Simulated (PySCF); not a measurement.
# SeBr⁻: the SCF solver's settings

The same problem is solved with other solver options, one edit a run.

Computed with PySCF 2.14.0. Level: each script names its method and basis.

1 further run of the same task is left out (it didn't finish).

### Step 1. Where the work starts

SeBr⁻: 2 atoms, charge -1, spin multiplicity 1.

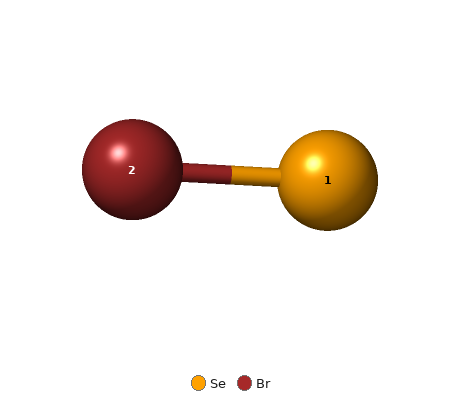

As it starts; selenium orange, bromine red; atoms are numbered from 1 in the order of the file.

### Step 2. Base script

Input file input.py:

```python
from pyscf import gto, scf, mp

mol = gto.M(
    atom='Se 0 0 0; Br 0 0 2.097',
    basis='sto-3g',
    charge=-1,
    spin=0,
    symmetry=True,
    verbose=3,
)
mf = scf.RHF(mol)
mf.kernel()
mp.MP2(mf, frozen=18).kernel()
mf.dip_moment()
print('orbital energies (hartree):', mf.mo_energy[..., max(0, mol.nelec[1]-3):mol.nelec[0]+3].round(4))
```

Command:

```sh
> OMP_NUM_THREADS=1 python input.py
```

The log of this run is left out.

Base result: E(SCF) = -4918.098973 Eh, E(MP2) − E(SCF) = -0.00966 Eh.

The bond length is a typed value, not an optimised one. The dipole of an ion depends on the origin.

### Step 3. Convergence threshold 1e-07 hartree

Run 1 changes convergence threshold: default → 1e-07 hartree.

input.py, as its differences from that of step 2:

```diff
@@ -11,2 +11,3 @@
 mf = scf.RHF(mol)
+mf.conv_tol = 1e-07
 mf.kernel()
```

Command:

```sh
> OMP_NUM_THREADS=1 python input.py
```

What it wrote:

```text
converged SCF energy = -4918.09897331079
E(RMP2) = -4918.10863087689  E_corr = -0.00965756609928096
E(SCS-RMP2) = -4918.11056239011  E_corr = -0.0115890793191372

WARN: System has nonzero charge -1; the dipole moment is origin-dependent.
Location of origin: [0. 0. 0.]

Dipole moment(X, Y, Z, Debye):  0.00000,  0.00000, -2.78689
orbital energies (hartree): [-0.0984  0.0895  0.0895  0.6289]
```

Run time: 0.68 s. Hardware: 1 thread of Intel Xeon Platinum 8559C, shared host.

This run: E(SCF) = -4918.098973 Eh (no change), E(MP2) − E(SCF) = -0.00966 Eh.

### Step 4. Damping 0.5

Run 2 changes damping: none → 0.5.

input.py, as its differences from that of step 2:

```diff
@@ -11,2 +11,4 @@
 mf = scf.RHF(mol)
+mf.damp = 0.5
+mf.diis_start_cycle = 8
 mf.kernel()
```

Command:

```sh
> OMP_NUM_THREADS=1 python input.py
```

What it wrote:

```text
converged SCF energy = -4918.0989733108
E(RMP2) = -4918.108630875  E_corr = -0.00965756420265199
E(SCS-RMP2) = -4918.11056238784  E_corr = -0.0115890770431824

WARN: System has nonzero charge -1; the dipole moment is origin-dependent.
Location of origin: [0. 0. 0.]

Dipole moment(X, Y, Z, Debye):  0.00000,  0.00000, -2.78688
orbital energies (hartree): [-0.0984  0.0895  0.0895  0.6289]
```

Wall time 0.71 s (1 thread of Intel Xeon Platinum 8559C, shared host).

This run: E(SCF) = -4918.098973 Eh (no change), E(MP2) − E(SCF) = -0.00966 Eh.

The script also starts DIIS later, which adds to the count of cycles.

### Step 5. Initial guess atom

Run 3 changes initial guess: minao → atom.

input.py, as its differences from that of step 2:

```diff
@@ -11,2 +11,3 @@
 mf = scf.RHF(mol)
+mf.init_guess = 'atom'
 mf.kernel()
```

Command:

```sh
> OMP_NUM_THREADS=1 python input.py
```

What it wrote:

```text
converged SCF energy = -4918.09897331079
E(RMP2) = -4918.10863087504  E_corr = -0.00965756424862197
E(SCS-RMP2) = -4918.11056238789  E_corr = -0.0115890770983464

WARN: System has nonzero charge -1; the dipole moment is origin-dependent.
Location of origin: [0. 0. 0.]

Dipole moment(X, Y, Z, Debye):  0.00000,  0.00000, -2.78688
orbital energies (hartree): [-0.0984  0.0895  0.0895  0.6289]
```

It took 0.7 s on 1 thread of Intel Xeon Platinum 8559C, shared host.

This run: E(SCF) = -4918.098973 Eh (no change), E(MP2) − E(SCF) = -0.00966 Eh.

### Step 6. DIIS space 12

Run 4 changes DIIS space: default → 12.

input.py, as its differences from that of step 2:

```diff
@@ -11,2 +11,3 @@
 mf = scf.RHF(mol)
+mf.diis_space = 12
 mf.kernel()
```

Command:

```sh
> OMP_NUM_THREADS=1 python input.py
```

What it wrote:

```text
converged SCF energy = -4918.09897331079
E(RMP2) = -4918.10863087498  E_corr = -0.0096575641842435
E(SCS-RMP2) = -4918.11056238781  E_corr = -0.0115890770210922

WARN: System has nonzero charge -1; the dipole moment is origin-dependent.
Location of origin: [0. 0. 0.]

Dipole moment(X, Y, Z, Debye):  0.00000,  0.00000, -2.78688
orbital energies (hartree): [-0.0984  0.0895  0.0895  0.6289]
```

It took 0.69 s on 1 thread of Intel Xeon Platinum 8559C, shared host.

Result: E(SCF) = -4918.098973 Eh (no change), E(MP2) − E(SCF) = -0.00966 Eh.

### Step 7. Side by side

```
                                run  E(SCF) (hartree)  from base (eV)  gap (eV)                           after the SCF
                               base      -4918.098973               0     14.68  MP2 correlation -0.263 eV, core frozen
convergence threshold 1e-07 hartree      -4918.098973          0.0000     14.68  MP2 correlation -0.263 eV, core frozen
                        damping 0.5      -4918.098973          0.0000     14.68  MP2 correlation -0.263 eV, core frozen
                 initial guess atom      -4918.098973          0.0000     14.68  MP2 correlation -0.263 eV, core frozen
                      DIIS space 12      -4918.098973          0.0000     14.68  MP2 correlation -0.263 eV, core frozen
```

Wall time on 1 thread of Intel Xeon Platinum 8559C, shared host, start-up included: base 0.74 s; convergence threshold 1e-07 hartree 0.68 s; damping 0.5 0.71 s; initial guess atom 0.7 s; DIIS space 12 0.69 s.

The highest filled level of this anion is positive: the basis lacks diffuse functions or the electron is not bound, so these numbers hang on the basis. No change of the SCF energy comes from convergence threshold 1e-07 hartree or damping 0.5 or initial guess atom or DIIS space 12.
